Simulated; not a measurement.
## Geometry relaxation of MoSe (part 1 of 3)

System: MoSe (8 atoms in the cell).
Method: DFT r2SCAN+U, scalar-relativistic, plane waves, PAW, Ueff = 4.38 eV on Mo d.

The structure was built on a prototype by a generator; it need not be a known phase. The run did not end well. It belongs to a series of runs on one base structure; here: antiferromagnetic, doubled cell, propagation vector (0, 0, 1/2).

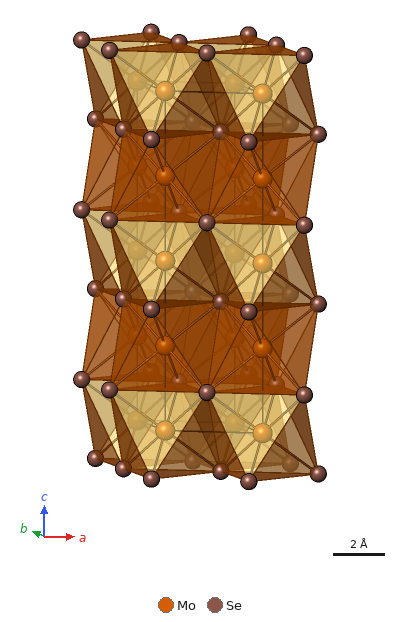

*The starting structure (polyhedral view of the cell of the calculation, seen slightly off an axis; polyhedra are completed across the faces of the cell). An atom can appear more than once, as a periodic image.*

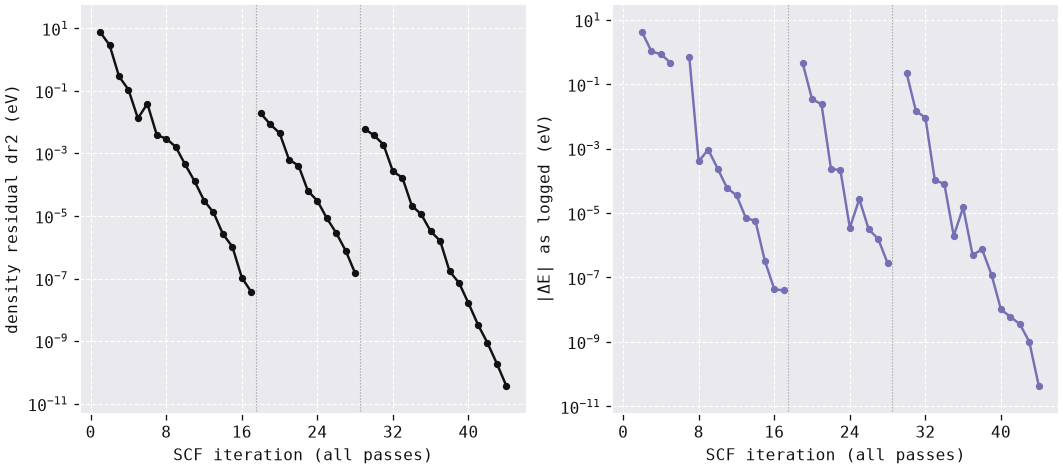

*Convergence of the self-consistent field: density residual dr2 and size of the energy change against the SCF iteration. The dotted lines part the SCF passes of the relaxation: geometry steps, rejected trials and re-solves on a re-selected basis.*

The passes take 17, 11 and 16 iterations.

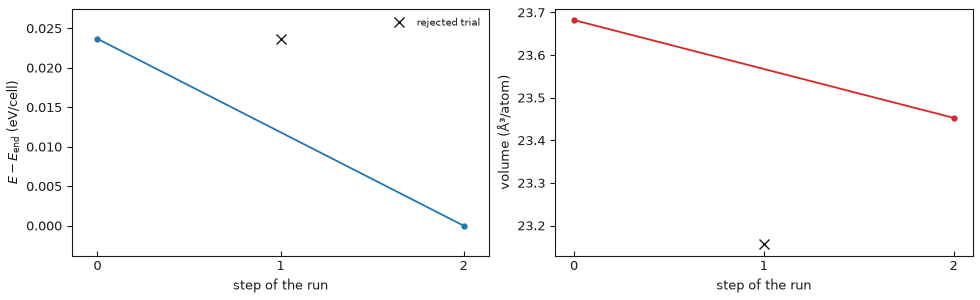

*Progress of the relaxation, step by step (the first geometry is step 0 here and step 1 in the log).*

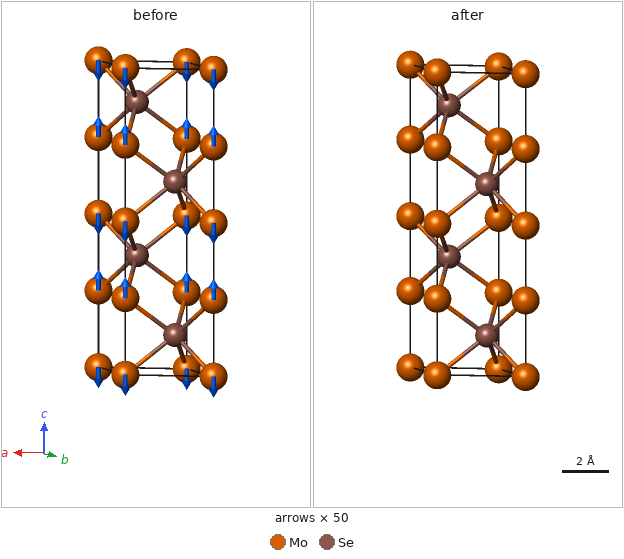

*Before (left) and after (right) the relaxation, at one scale (ball-and-stick view of the cell of the calculation, seen at an oblique angle). The blue arrows give the displacements (without the part carried along by the change of the cell), magnified 50 times.*

The run was cut off at its time limit before the relaxation converged, so the last structure is only a point on the way. The largest moves relative to the cell, 0.019 Å, are those of Mo1, Mo2, Mo5 and Mo6. Se stays in place. The drawn cell changes as follows: a = b 4.005 → 4.011 Å (+0.2 %), c 13.638 → 13.463 Å (−1.3 %); the volume changes by −1.0 %. Distances before and after: Mo1–Se8 2.873 → 2.852 Å. The space group (tolerance 0.01 Å) goes from P6_3/mmc (No. 194) to P-6m2 (No. 187). The energy falls by 23.7 meV per cell of the calculation in 2 geometry steps. The largest force component goes from 0.2 to 0.032 eV/Å. Pressure: −0.80 GPa at the start and −0.14 GPa at the end. The line search rejected the trial step at point 1 (counted from 0) and went back. (Atoms are counted from 1 in the order of the input.)

The input that produced these results follows, with the program's output.

The input:
```yaml
crystal:
  lattice:
    - [4.0050742913, 0.0, 0.0]
    - [-2.0025371456, 3.4684960803, 0.0]
    - [0.0, 0.0, 13.6382728868]
  atoms:
    - { symbol: Mo, position: [1.0, 1.0, 0.0], spin: 2.0 }
    - { symbol: Mo, position: [1.0, 1.0, 0.25], spin: 2.0 }
    - { symbol: Se, position: [0.3333333333, 0.6666666667, 0.125] }
    - { symbol: Se, position: [0.6666666667, 0.3333333333, 0.375] }
    - { symbol: Mo, position: [1.0, 1.0, 0.5], spin: -2.0 }
    - { symbol: Mo, position: [1.0, 1.0, 0.75], spin: -2.0 }
    - { symbol: Se, position: [0.3333333333, 0.6666666667, 0.625] }
    - { symbol: Se, position: [0.6666666667, 0.3333333333, 0.875] }
basis:
  ecutwfc: 500
kpoints:
  mp_grid: { grid: [12, 12, 3] }
hamiltonian:
  xc: r2scan
  hubbard: { sites: [{ species: Mo, l: d, u_eff: 4.38 }] }
scf:
  occupations: { method: gaussian, width: 0.1 }
output:
  forces: true
  stress: true
  eigenvalues: true
  populations: true
magnetization:
  spin_polarized: true
relax:
  adjacent_minimum: "off"
  f_tol: 0.01
  max_steps: 60
  cell: { stress_tol: 0.05 }
```

Launch command:
```bash
dft run input.yaml --threads 1 --pin off --max-ram 2560MiB --backend cpu --events-out ev --progress --plain --runs-dir out
```

What the program printed:
```
Mo: projections on atomic orbitals take those of the free atom [Ar 3d10] 4s2 4p6 4d5 5s1, of charge +0.00 (hamiltonian.pseudopotentials.projection_atoms); the dataset's partial waves leave at most 6.0e-6 of an orbital's norm unspanned inside its sphere
Se: projections on atomic orbitals take those of the free atom [Ar] 3d10 4s2 4p4, of charge +0.00 (hamiltonian.pseudopotentials.projection_atoms); the dataset's partial waves leave at most 2.3e-6 of an orbital's norm unspanned inside its sphere
Engine: dft, x86_64-unknown-linux-gnu
Pseudopotentials: kind: paw
Pseudopotential: Mo, paw, valence charge 14, recommended cutoff 500 eV (meta_gga), Mo.paw
Pseudopotential: Se, paw, valence charge 16, recommended cutoff 500 eV (meta_gga), Se.paw
Functional definition: r2SCAN
  parameter k0 = 0.174
  parameter k1 = 0.065
  parameter a1 = 4.9479
  exchange = r2scan_x(k0 = k0, k1 = k1, a1 = a1)
  correlation = r2scan_c
Crystal: 8 atoms, lattice volume = 189.457 Å³
Basis set: ecut = 500 eV, 4831 PW (Γ), exchange–correlation on 120×120×400 points (64 copies of the dense FFT grid, shifted against one another)
Bands: 77, of which v1, the nominal top of the filled ones, is band 60 counted from 1 (59 counted from 0)
Symmetry: 12 space group operations
Space group: P-6m2 (ITA 187), of the structure as read, at distance tolerance 5.7e-5 Å
Magnetic group: BNS 187.214 (UNI 1444), of the structure as read, at distance tolerance 5.7e-5 Å
k-points: 38 of 432 (time reversal used)
Non-local potential: Mo, projectors of the file, l = 0: 3, l = 1: 2, l = 2: 2, l = 3: 1
Non-local potential: Se, projectors of the file, l = 0: 2, l = 1: 2, l = 2: 3, l = 3: 1
PAW form: soft (Blöchl's): semilocal exchange-correlation on the pseudo side does not see the compensation charge
PAW frozen core: Mo, regenerated for the run's functional (the file was generated under x = pbe(κ = 0.804, μ = 0.2195149727645171), c = pbe(β = 0.06672455060314922))
PAW frozen core: Se, regenerated for the run's functional (the file was generated under x = pbe(κ = 0.804, μ = 0.2195149727645171), c = pbe(β = 0.06672455060314922))
PAW one-centre angular grid: Mo, 590 points (default); XC on 160 Gauss nodes
PAW one-centre angular grid: Se, 590 points (default); XC on 160 Gauss nodes
Initial density: superposition of atomic densities (chi_scale 0.1, normalization cell)
Starting moments: Σ|m| = 8 μB on 4 of 8 sites
Starting magnetic order: antiferromagnet; a translation exchanges its spin sublattices: spin-degenerate at every k-point
Initial wavefunctions: pseudopotential atomic-orbital guess
Functional: x = r2scan, c = r2scan; τ floored in thin density (d = 2e-4 eV/Å³)
SCF iter   1: F=—  HF=-41764.996554 eV  |F-HF|=—  |Δ(HF+E_count)|=         —  Δρ=4.43e-2 (↑4.43e-2 ↓4.43e-2)  dr2=7.45e0  dr2_τ=3.88e-1  dr2_m=2.52e0  M=0.000 μB ∫|m|=14.166 μB  β_m=1.00  ethr=3.10e-3  ⟨swp⟩=5.6  Hψ=9406  notcnv=0  defer=13
preconditioner: auto → Kerker (q_TF=auto, 2.528 Å⁻¹)  [metal: Δε(μ)=0.009 eV  Ē_g=8.148 eV  σ=0.100 eV  W_gap=0.05  n_scr=52 (ndim 8)  ℏωp=18.7 eV  f_vac=0.000  D(μ)=4.80/eV (n_scr^D=38)]
spin=Collinear: Kerker preconditioning applied to the charge; magnetization (m = ρ↑ − ρ↓) channel mixes plain (no charge-response kernel on spin).
SCF iter   2: F=—  HF=-41769.115527 eV  |F-HF|=—  |Δ(HF+E_count)|=    4.12e0  Δρ=1.75e-2 (↑1.75e-2 ↓1.75e-2)  dr2=2.89e0  dr2_τ=3.60e-2  dr2_m=1.86e-1  M=0.000 μB ∫|m|=15.887 μB  β_m=1.00  ethr=3.10e-3  ⟨swp⟩=2.0  Hψ=4771  notcnv=0  defer=375  κ⁻¹=1.0e0(r=1)
SCF iter   3: F=—  HF=-41770.156995 eV  |F-HF|=—  |Δ(HF+E_count)|=    1.04e0  Δρ=7.71e-3 (↑7.71e-3 ↓7.71e-3)  dr2=2.87e-1  dr2_τ=2.36e-2  dr2_m=4.89e-2  M=0.000 μB ∫|m|=16.602 μB  β_m=1.00  ethr=2.41e-3  ⟨swp⟩=2.0  Hψ=4050  notcnv=0  defer=424  κ⁻¹=1.7e-2(r=2)
SCF iter   4: F=—  HF=-41771.009809 eV  |F-HF|=—  |Δ(HF+E_count)|=   8.53e-1  Δρ=4.49e-3 (↑4.49e-3 ↓4.49e-3)  dr2=1.08e-1  dr2_τ=3.92e-3  dr2_m=1.01e-2  M=0.000 μB ∫|m|=16.962 μB  β_m=1.00  ethr=2.39e-4  ⟨swp⟩=2.2  Hψ=4273  notcnv=0  defer=421  κ⁻¹=2.8e-3(r=3)
SCF iter   5: F=—  HF=-41771.474611 eV  |F-HF|=—  |Δ(HF+E_count)|=   4.65e-1  Δρ=1.32e-3 (↑1.32e-3 ↓1.32e-3)  dr2=1.31e-2  dr2_τ=6.11e-4  dr2_m=1.18e-3  M=0.000 μB ∫|m|=17.112 μB  β_m=0.30  ethr=9.01e-5  ⟨swp⟩=2.3  Hψ=5200  notcnv=0  defer=427
Mixer restart at iter 5: flushing history
spin-set hold released at iteration 5 (site moments contracting): the magnetisation degrees of freedom join the quasi-Newton model from the next iteration; the mixer history was flushed
SCF iter   6: F=—  HF=-41772.713363 eV  |F-HF|=—  |Δ(HF+E_count)|=         —  Δρ=3.49e-3 (↑3.49e-3 ↓3.49e-3)  dr2=3.86e-2  dr2_τ=1.46e-3  dr2_m=1.74e-2  M=0.000 μB ∫|m|=17.600 μB  β_m=1.00  ethr=1.09e-5  ⟨swp⟩=2.0  Hψ=4631  notcnv=0  defer=427
Mixer restart at iter 6: flushing history
SCF iter   7: F=—  HF=-41771.996799 eV  |F-HF|=—  |Δ(HF+E_count)|=   7.17e-1  Δρ=8.92e-4 (↑8.92e-4 ↓8.92e-4)  dr2=3.84e-3  dr2_τ=3.20e-4  dr2_m=9.58e-4  M=0.000 μB ∫|m|=17.557 μB  β_m=0.30  ethr=4.17e-5  ⟨swp⟩=2.0  Hψ=5443  notcnv=0  defer=424
SCF iter   8: F=—  HF=-41771.997198 eV  |F-HF|=—  |Δ(HF+E_count)|=   3.99e-4  Δρ=7.03e-4 (↑7.03e-4 ↓7.03e-4)  dr2=2.95e-3  dr2_τ=1.75e-5  dr2_m=5.76e-4  M=0.000 μB ∫|m|=17.551 μB  β_m=0.30  ethr=3.20e-6  ⟨swp⟩=2.4  Hψ=4410  notcnv=0  defer=384  κ⁻¹=1.0e0(r=1)
SCF iter   9: F=—  HF=-41771.998136 eV  |F-HF|=—  |Δ(HF+E_count)|=   9.38e-4  Δρ=3.80e-4 (↑3.80e-4 ↓3.80e-4)  dr2=1.62e-3  dr2_τ=3.99e-6  dr2_m=1.30e-4  M=0.000 μB ∫|m|=17.541 μB  β_m=0.30  ethr=2.46e-6  ⟨swp⟩=2.0  Hψ=4191  notcnv=0  defer=384  κ⁻¹=1.8e-1(r=2)
SCF iter  10: F=—  HF=-41771.998377 eV  |F-HF|=—  |Δ(HF+E_count)|=   2.41e-4  Δρ=1.79e-4 (↑1.79e-4 ↓1.79e-4)  dr2=4.40e-4  dr2_τ=2.28e-6  dr2_m=2.27e-5  M=0.000 μB ∫|m|=17.530 μB  β_m=0.30  ethr=1.35e-6  ⟨swp⟩=2.0  Hψ=3427  notcnv=0  defer=384  κ⁻¹=2.7e-2(r=3)
SCF iter  11: F=—  HF=-41771.998317 eV  |F-HF|=—  |Δ(HF+E_count)|=   6.01e-5  Δρ=1.46e-4 (↑1.46e-4 ↓1.46e-4)  dr2=1.29e-4  dr2_τ=8.34e-7  dr2_m=2.37e-5  M=0.000 μB ∫|m|=17.530 μB  β_m=0.30  ethr=3.67e-7  ⟨swp⟩=2.0  Hψ=4285  notcnv=0  defer=384  κ⁻¹=1.5e-3(r=4)
SCF iter  12: F=—  HF=-41771.998352 eV  |F-HF|=—  |Δ(HF+E_count)|=   3.55e-5  Δρ=5.49e-5 (↑5.49e-5 ↓5.49e-5)  dr2=3.11e-5  dr2_τ=4.61e-7  dr2_m=2.16e-6  M=0.000 μB ∫|m|=17.530 μB  β_m=0.30  ethr=1.07e-7  ⟨swp⟩=2.0  Hψ=4665  notcnv=0  defer=384  κ⁻¹=2.1e-4(r=5)
SCF iter  13: F=—  HF=-41771.998345 eV  |F-HF|=—  |Δ(HF+E_count)|=   6.90e-6  Δρ=3.55e-5 (↑3.55e-5 ↓3.55e-5)  dr2=1.29e-5  dr2_τ=9.87e-8  dr2_m=7.40e-7  M=0.000 μB ∫|m|=17.529 μB  β_m=0.30  ethr=2.59e-8  ⟨swp⟩=2.4  Hψ=4385  notcnv=0  defer=384  κ⁻¹=2.1e-4(r=6)
SCF iter  14: F=—  HF=-41771.998340 eV  |F-HF|=—  |Δ(HF+E_count)|=   5.79e-6  Δρ=1.60e-5 (↑1.60e-5 ↓1.60e-5)  dr2=2.64e-6  dr2_τ=2.21e-8  dr2_m=7.39e-8  M=0.000 μB ∫|m|=17.529 μB  β_m=0.30  ethr=1.07e-8  ⟨swp⟩=2.0  Hψ=4666  notcnv=0  defer=384  κ⁻¹=9.7e-5(r=7)
SCF iter  15: F=—  HF=-41771.998340 eV  |F-HF|=—  |Δ(HF+E_count)|=   3.30e-7  Δρ=9.69e-6 (↑9.69e-6 ↓9.69e-6)  dr2=1.04e-6  dr2_τ=1.50e-8  dr2_m=2.21e-8  M=0.000 μB ∫|m|=17.529 μB  β_m=0.30  ethr=2.20e-9  ⟨swp⟩=2.0  Hψ=3124  notcnv=0  defer=384  κ⁻¹=4.1e-5(r=8)
SCF iter  16: F=—  HF=-41771.998340 eV  |F-HF|=—  |Δ(HF+E_count)|=   4.34e-8  Δρ=4.10e-6 (↑4.10e-6 ↓4.10e-6)  dr2=1.07e-7  dr2_τ=1.98e-9  dr2_m=6.03e-9  M=0.000 μB ∫|m|=17.530 μB  β_m=0.30  ethr=8.64e-10  ⟨swp⟩=2.0  Hψ=4285  notcnv=0  defer=384  κ⁻¹=2.3e-6(r=8)
SCF iter  17: F=-41771.998340 eV  HF=-41771.998340 eV  |F-HF|=5.63e-9  |Δ(HF+E_count)|=   3.95e-8  Δρ=2.00e-6 (↑2.00e-6 ↓2.00e-6)  dr2=3.73e-8  dr2_τ=8.73e-10  dr2_m=1.45e-9  M=0.000 μB ∫|m|=17.530 μB  ethr=8.33e-11  ⟨swp⟩=10.2  Hψ=11588  notcnv=0
SCF 1 converged in 17 iterations: F = -41771.998340 eV  dr2 = 3.73e-8
  greatest PAW one-centre occupation: 1.002 electrons in one spin orbital (limit 2), on the Mo atom at site 5 (counted from 0), in its partial waves of l = 1
relax step   1: F+E_penalty+E_count = -41771.99833999 eV  Δ(F+E_penalty+E_count) = +0.000e0 eV  max|allowed force component| = 2.035e-1 eV/Å  Δτ_max = 0.0000 Å  P = -0.796 GPa  Ω = 189.457 Å³  (17 SCF iters, dr2 threshold 1.00e-7 eV, accepted)
Crystal: 8 atoms, lattice volume = 185.246 Å³
Basis set: ecut = 500 eV, 4723 PW (Γ), exchange–correlation on 120×120×400 points (64 copies of the dense FFT grid, shifted against one another)
Initial density: handed on by an earlier stage of this run
Starting moments: Σ|m| = 8 μB on 4 of 8 sites; this step starts from the density that it was given
Initial wavefunctions: those handed on with the density
iter 1 solved again at ethr=1.61e-5 eV; its pass at ethr=3.10e-3 eV (dr2=1.93e-2 eV) is discarded
```

Time and hardware: the r2SCAN+U cell relaxation behind this (8 atoms in its input) was stopped at its time limit after 6.1 min of wall time on one thread of Intel Xeon Platinum 8488C (Sapphire Rapids), with a peak memory of 1.7 GiB. The host was shared, and the program was a development build.
